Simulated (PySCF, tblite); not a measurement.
**C3H9GeNSi: geometry, infrared bands and NMR shifts**

What infrared bands and NMR shifts should C3H9GeNSi (`C#C[Si@@](C)(N)[GeH3]`) show?

Computed with tblite 0.8.0 and PySCF 2.14.0, with density-fitted response routines of our own, on a single molecule in the gas phase. Atoms count from 0, in the outputs and in this text.

### 1 The molecule as given

15 atoms, charge 0, multiplicity 1; geometry from: force field or distance geometry start.

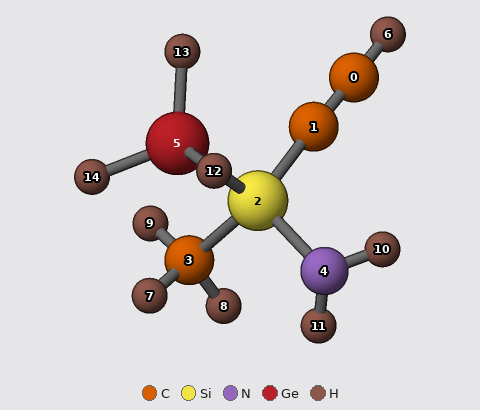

As it starts; carbon orange, silicon yellow, nitrogen purple, germanium red, hydrogen brown, atoms numbered.

### 2 Optimising the geometry with GFN2-xTB

The job: settings as JSON, then the geometry in Å.

```
{"job": {"kind": "relax", "xc": "GFN2-xTB", "basis": "xTB"}, "charge": 0, "multiplicity": 1}
C     -0.328900    -2.798700     1.104600
C     -0.150100    -1.669000     0.690500
Si     0.175400    -0.019200     0.090100
C     -0.638200     1.318900     1.091600
N      1.936100     0.318400     0.135100
Ge    -0.586600     0.269600    -2.095100
H     -0.493600    -3.772600     1.446700
H     -0.530400     2.275400     0.520000
H     -0.087700     1.487300     2.064900
H     -1.714900     1.152800     1.267800
H      2.416700    -0.572200     0.380300
H      2.113400     1.027100     0.874800
H      0.689100     0.428800    -2.962600
H     -1.383100    -0.999400    -2.470400
H     -1.421600     1.560900    -2.160200
```

The run is started by

```console
$ OMP_NUM_THREADS=1 python probes_run.py task.json out
```

This one command runs all jobs of the session in turn.

The program printed:

```text
step      E/eV     max force
  0    -475.94635    3.329
  1    -475.98037    7.757
  2    -476.19980    1.345
  3    -476.24844    0.599
  4    -476.29680    0.466
  5    -476.35250    0.914
  6    -476.38330    0.697
  7    -476.41544    0.415
  8    -476.43670    0.438
  9    -476.45629    0.463
 10    -476.46737    0.280
 11    -476.47220    0.183
 12    -476.47518    0.179
 13    -476.47819    0.211
 14    -476.48045    0.173
 15    -476.48182    0.081
 16    -476.48271    0.090
 17    -476.48369    0.125
 18    -476.48504    0.153
 19    -476.48673    0.140
 20    -476.48851    0.093
 21    -476.49028    0.108
 22    -476.49232    0.167
 23    -476.49487    0.204
 24    -476.49799    0.184
 25    -476.50168    0.153
 26    -476.50601    0.179
 27    -476.51098    0.247
 28    -476.51662    0.260
 29    -476.52158    0.257
 30    -476.52316    0.320
 31    -476.52867    0.240
 32    -476.53087    0.292
 33    -476.53400    0.129
 34    -476.53743    0.225
 35    -476.54088    0.256
 36    -476.54563    0.197
 37    -476.55135    0.253
 38    -476.55629    0.229
 39    -476.56001    0.217
 40    -476.56262    0.135
 41    -476.56407    0.128
 42    -476.56561    0.117
 43    -476.56709    0.108
 44    -476.56871    0.127
 45    -476.56982    0.107
 46    -476.57050    0.069
 47    -476.57096    0.053
 48    -476.57146    0.059
 49    -476.57213    0.108
 50    -476.57301    0.145
 51    -476.57391    0.176
 52    -476.57477    0.109
 53    -476.57542    0.071
 54    -476.57583    0.031
 55    -476.57593    0.028
 56    -476.57603    0.027
 57    -476.57608    0.020
 58    -476.57613    0.030
 59    -476.57617    0.028
 60    -476.57621    0.022
 61    -476.57624    0.019
 62    -476.57628    0.017
 63    -476.57632    0.013
 64    -476.57634    0.014
 65    -476.57636    0.015
 66    -476.57639    0.015
 67    -476.57644    0.020
 68    -476.57650    0.017
 69    -476.57653    0.011
 70    -476.57654    0.010
```

Relaxation path: (not every step is listed)

| step | energy from step 0 (eV) | largest force (eV/Å) |
| --- | --- | --- |
| 0 | 0.0000 | 3.3294 |
| 1 | -0.0340 | 7.7566 |
| 2 | -0.2534 | 1.3450 |
| 3 | -0.3021 | 0.5985 |
| 4 | -0.3505 | 0.4656 |
| 5 | -0.4062 | 0.9143 |
| 6 | -0.4370 | 0.6968 |
| 7 | -0.4691 | 0.4148 |
| 8 | -0.4903 | 0.4384 |
| 13 | -0.5318 | 0.2110 |
| 18 | -0.5387 | 0.1528 |
| 23 | -0.5485 | 0.2037 |
| 28 | -0.5703 | 0.2595 |
| 33 | -0.5876 | 0.1293 |
| 38 | -0.6099 | 0.2290 |
| 43 | -0.6207 | 0.1080 |
| 48 | -0.6251 | 0.0587 |
| 53 | -0.6291 | 0.0707 |
| 58 | -0.6298 | 0.0295 |
| 63 | -0.6300 | 0.0129 |
| 65 | -0.6300 | 0.0148 |
| 66 | -0.6300 | 0.0149 |
| 67 | -0.6301 | 0.0199 |
| 68 | -0.6302 | 0.0165 |
| 69 | -0.6302 | 0.0107 |
| 70 | -0.6302 | 0.0099 |

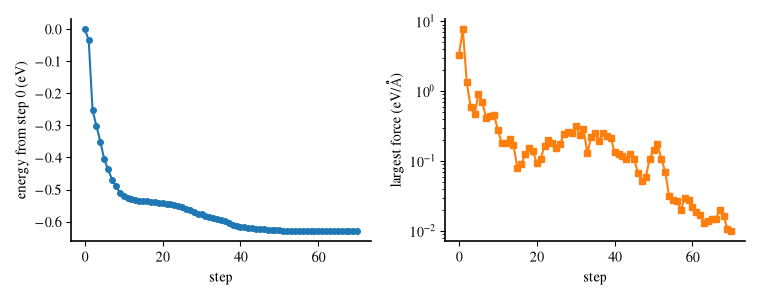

Energy and largest force along the relaxation.

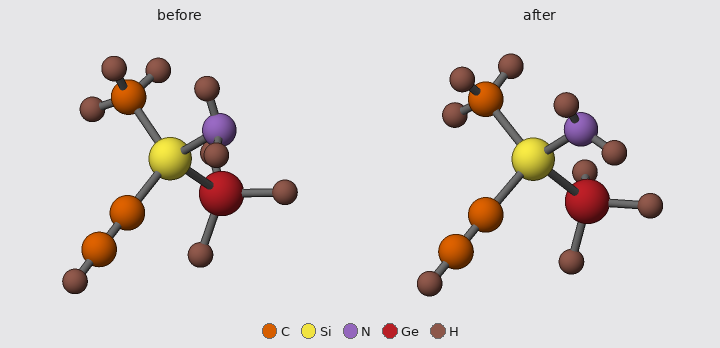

Before and after, at one scale.

Distances of close pairs at the start and the end, largest changes first:

| bond | before (Å) | after (Å) | change (Å) |
| --- | --- | --- | --- |
| C1–Si2 | 1.786 | 1.866 | +0.080 |
| Si2–N4 | 1.793 | 1.727 | -0.067 |
| Ge5–H12 | 1.551 | 1.503 | -0.048 |
| C3–H8 | 1.131 | 1.085 | -0.045 |
| Ge5–H13 | 1.545 | 1.501 | -0.043 |
| Si2–C3 | 1.859 | 1.899 | +0.040 |
| Ge5–H14 | 1.539 | 1.501 | -0.038 |
| N4–H10 | 1.041 | 1.008 | -0.034 |

The final coordinates are the input of the step that follows.

### 3 Vibrational analysis with GFN2-xTB

The job: settings as JSON, then the geometry in Å.

```
{"job": {"kind": "ir", "xc": "GFN2-xTB", "basis": "xTB"}, "charge": 0, "multiplicity": 1}
C     -0.469959    -2.727844     1.203318
C     -0.199471    -1.623687     0.810102
Si     0.215158     0.072519     0.152363
C     -0.673213     1.338482     1.254323
N      1.895085     0.469555     0.188001
Ge    -0.451699     0.175181    -2.093953
H     -0.708140    -3.691383     1.554950
H     -0.510667     2.348607     0.890209
H     -0.321214     1.292325     2.279958
H     -1.743332     1.154645     1.264621
H      2.514510     0.019866    -0.467260
H      2.358850     0.586911     1.074808
H      0.660645     0.288558    -3.097815
H     -1.219697    -1.018157    -2.583792
H     -1.351268     1.322412    -2.451745
```

The program printed:

```text
mode    cm-1     km/mol
  1      33.4      0.04
  2      73.6      0.51
  3      96.6      0.14
  4     104.0      0.48
  5     118.5      1.70
  6     158.6      4.41
  7     185.9      2.78
  8     233.3      7.57
  9     259.3     25.78
 10     282.5     38.87
 11     367.5     45.89
 12     376.1     21.89
 13     379.6     26.85
 14     514.2    172.00
 15     618.2     75.91
 16     676.6     31.17
 17     681.9     24.28
 18     735.0     34.53
 19     785.2     19.82
 20     804.1    776.91
 21     815.9    142.22
 22     846.4     19.80
 23     888.0     46.18
 24     893.9    123.24
 25     906.8    266.08
 26    1370.1      9.15
 27    1483.0      0.34
 28    1488.3      1.66
 29    1516.4     47.81
 30    1921.3    290.91
 31    2014.1    559.28
 32    2021.6    568.83
 33    2196.0     29.54
 34    3037.3     26.15
 35    3041.5     31.28
 36    3045.3     24.69
 37    3345.3      2.21
 38    3461.7      2.77
 39    3498.1      3.00
```

Which atoms move in the most intense modes:

| cm⁻¹ | km/mol | atoms |
| --- | --- | --- |
| 514 | 172.0 | H11 40 %, H10 35 %, N4 23 % |
| 804 | 776.9 | H13 20 %, H12 19 %, H14 18 %, H8 15 % |
| 816 | 142.2 | H7 32 %, C3 13 % |
| 894 | 123.2 | H13 37 %, H12 37 %, H14 16 % |
| 907 | 266.1 | Si2 31 %, N4 28 % |
| 1921 | 290.9 | H12 40 %, H14 31 %, H13 29 % |
| 2014 | 559.3 | H12 59 %, H14 22 %, H13 18 % |
| 2022 | 568.8 | H13 53 %, H14 46 % |

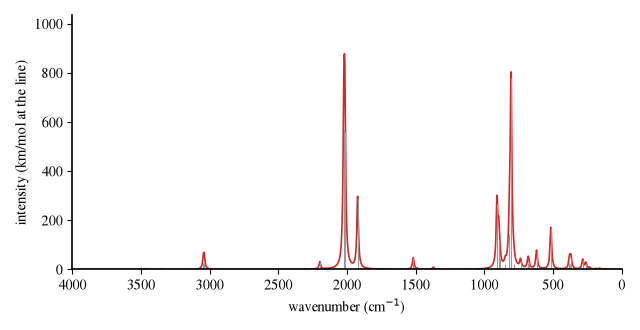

The infrared spectrum from these modes, unscaled. Lines are broadened to a width of 14 cm⁻¹ (Lorentzian).

### 4 Nuclear shieldings: PBE0/pcSseg-1

Settings changed since step 3:

```diff
@@ -1,2 +1,2 @@
-{"job": {"kind": "ir", "xc": "GFN2-xTB", "basis": "xTB"}, "charge": 0, "multiplicity": 1}
+{"job": {"kind": "nmr", "xc": "PBE0", "basis": "pcSseg-1"}, "charge": 0, "multiplicity": 1}
 C     -0.469959    -2.727844     1.203318
```

With the program's defaults for keys left out, this is: GIAO PBE0/pcSseg-1 NMR shielding, non-relativistic, gas phase.

The program printed:

```text
coarse grid: 56736 points
cycle   1  E = -2540.0043111720  dE = -2.221e-01  |g| = 9.865e-01  |ddm| = 3.667e+00
cycle   2  E = -2539.9658685165  dE =  3.844e-02  |g| = 1.021e+00  |ddm| = 1.299e+00
cycle   3  E = -2540.1072919579  dE = -1.414e-01  |g| = 1.435e-01  |ddm| = 7.734e-01
cycle   4  E = -2540.1101535923  dE = -2.862e-03  |g| = 8.724e-02  |ddm| = 1.627e-01
cycle   5  E = -2540.1119104457  dE = -1.757e-03  |g| = 2.299e-02  |ddm| = 6.960e-02
cycle   6  E = -2540.1120374485  dE = -1.270e-04  |g| = 4.320e-03  |ddm| = 2.004e-02
cycle   7  E = -2540.1120415999  dE = -4.151e-06  |g| = 1.100e-03  |ddm| = 5.068e-03
final grid: 117928 points
cycle   8  E = -2540.1120542722  dE =  4.480e-08  |g| = 1.349e-03  |ddm| = 2.413e-03
cycle   9  E = -2540.1120540850  dE =  1.872e-07  |g| = 1.758e-03  |ddm| = 2.382e-03
cycle  10  E = -2540.1120545777  dE = -4.927e-07  |g| = 1.388e-04  |ddm| = 1.276e-03
cycle  11  E = -2540.1120545821  dE = -4.427e-09  |g| = 4.369e-05  |ddm| = 1.434e-04
cycle  12  E = -2540.1120545825  dE = -4.102e-10  |g| = 1.273e-05  |ddm| = 3.617e-05
converged SCF energy = -2540.1120545825

GIAO shielding tensors (ppm)
atom      isotropic    diamagn.    paramagn.     s11        s22        s33       span
  0 C       84.758     260.767    -176.009      7.489     11.952    234.832    227.343
  1 C       92.032     262.845    -170.813     -9.727     -7.116    292.941    302.668
  2 Si     381.305     878.841    -497.536    341.072    374.556    428.286     87.215
  3 C      183.553     253.790     -70.237    172.998    185.102    192.560     19.563
  4 N      241.828     316.525     -74.698    214.388    252.642    258.453     44.066
  5 Ge    1697.725    2757.580   -1059.855   1656.456   1677.493   1759.226    102.770
  6 H       29.615      33.459      -3.844     24.663     24.896     39.287     14.625
  7 H       31.314      30.137       1.176     26.980     28.868     38.094     11.114
  8 H       31.106      29.838       1.267     26.949     28.513     37.856     10.907
  9 H       31.403      30.457       0.946     27.410     28.876     37.922     10.512
 10 H       31.074      30.529       0.545     23.468     28.072     41.682     18.214
 11 H       31.101      30.007       1.094     23.781     27.047     42.474     18.693
 12 H       28.642      29.673      -1.031     21.961     23.410     40.556     18.594
 13 H       28.599      29.769      -1.170     21.853     23.455     40.489     18.636
 14 H       28.609      29.691      -1.082     21.832     23.461     40.533     18.701
```

Wall time 26 s (1 thread of Intel Xeon Platinum 8488C, shared host); peak memory 0.76 GiB.

Shifts follow as δ = σ(reference) − σ, with reference shieldings (ppm) from runs at the same level and on the same kind of geometry: ¹H TMS 31.72, ¹³C TMS 186.9, ²⁹Si TMS 349.2, ¹⁵N NH3 267.7, ⁷³Ge GeMe4 1331. The references are single molecules in the gas phase, so shifts against H2O, NH3, PH3, H3PO4 or CFCl3 are not on the usual liquid scales and can be off by tens of ppm. Atoms listed in one row are averaged.

| atoms | environment | σ (ppm) | δ (ppm) |
| --- | --- | --- | --- |
| C0 | terminal alkyne carbon | 84.8 | 102.2 |
| C1 | alkyne carbon | 92.0 | 94.9 |
| C3 | methyl carbon bonded to Si | 183.6 | 3.4 |
| H12, H13, H14 | hydrogen on a germanium bonded to Si | 28.62 | 3.10 |
| H6 | hydrogen on a terminal alkyne carbon | 29.62 | 2.10 |
| H10, H11 | hydrogen on a nitrogen bonded to Si | 31.09 | 0.63 |
| H7, H8, H9 | hydrogen on a methyl carbon bonded to Si | 31.27 | 0.44 |
| Si2 | silicon bonded to 2 C, Ge, N | 381.3 | -32.1 |
| N4 | nitrogen bonded to Si, 2 H | 241.8 | 25.9 |
| Ge5 | germanium bonded to Si, 3 H | 1698 | -367 |

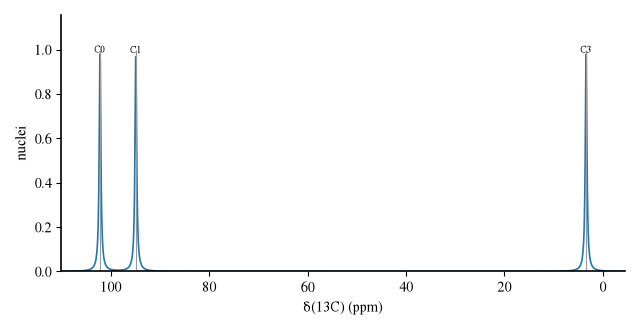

¹³C lines at the computed shifts, without couplings. Lines are broadened to a width of 0.40 ppm (Lorentzian).

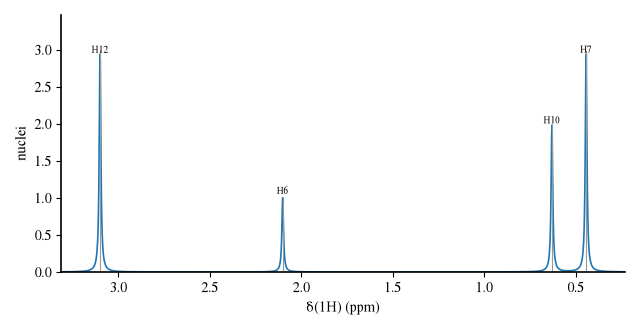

¹H lines at the computed shifts, without couplings. Lines are broadened to a width of 0.01 ppm (Lorentzian).

The run also stored atomic charges by several schemes (e):

| atoms | Mulliken | IAO | Hirshfeld | ESP fit |
| --- | --- | --- | --- | --- |
| C0 | -0.23 | -0.20 | -0.09 | -0.23 |
| C1 | -0.17 | -0.35 | -0.17 | -0.41 |
| Si2 | 0.99 | 0.95 | 0.36 | 1.03 |
| C3 | -0.62 | -0.71 | -0.21 | -0.70 |
| N4 | -0.62 | -0.83 | -0.31 | -1.12 |
| Ge5 | -0.22 | 0.15 | 0.19 | -0.07 |

IAO charges:

C0 -0.20; C1 -0.35; Si2 0.95; C3 -0.71; N4 -0.83; Ge5 0.15; H6 0.20; H7 0.16; H8 0.16; H9 0.16; H10 0.27; H11 0.26; H12 -0.07; H13 -0.07; H14 -0.07

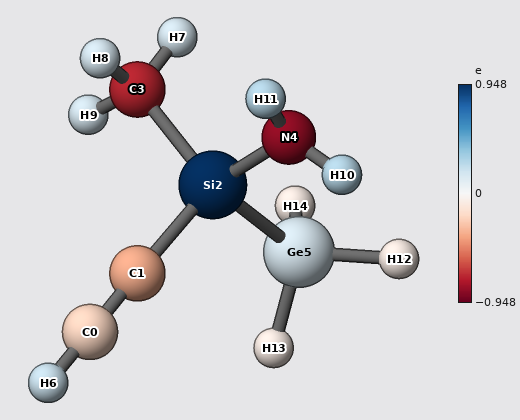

IAO charges, as colours on the atoms.

Mayer bond orders: C0–C1 2.57, C1–Si2 0.83, Si2–C3 0.97, Si2–N4 1.08, Si2–Ge5 0.85.

### 5 What came out

| quantity | value |
| --- | --- |
| strongest single infrared mode (GFN2-xTB) | 804 cm⁻¹, 777 km/mol |
| zero-point energy (GFN2-xTB) | 64.7 kcal/mol |
| ¹³C shifts against TMS (PBE0/pcSseg-1) | 102.2, 94.9, 3.4 ppm |
| ¹H shifts against TMS (PBE0/pcSseg-1, means over atoms taken as alike) | 3.10, 2.10, 0.63, 0.44 ppm |
| ²⁹Si shifts against TMS (PBE0/pcSseg-1) | -32.1 ppm |
| ¹⁵N shifts against NH3 (PBE0/pcSseg-1) | 25.9 ppm |
| ⁷³Ge shifts against GeMe4 (PBE0/pcSseg-1) | -367 ppm |

Over 70 steps the energy fell by 0.630 eV; of the close pairs, C1–Si2 changed most, 1.786 to 1.866 Å. No mode is imaginary among the 39: a minimum at this level. The strongest single mode, at 804 cm⁻¹, is spread over several atoms, H13, H12, H14, H8 among them. Unscaled tight-binding wavenumbers are off by several per cent, some by more. Its intensities can rank the bands wrongly. At PBE0/pcSseg-1: The widest tensor belongs to C1: span 303 ppm, with a paramagnetic part of -171 ppm. Spin-orbit coupling is left out, which matters for shieldings and couplings at and beside the heavy atoms.
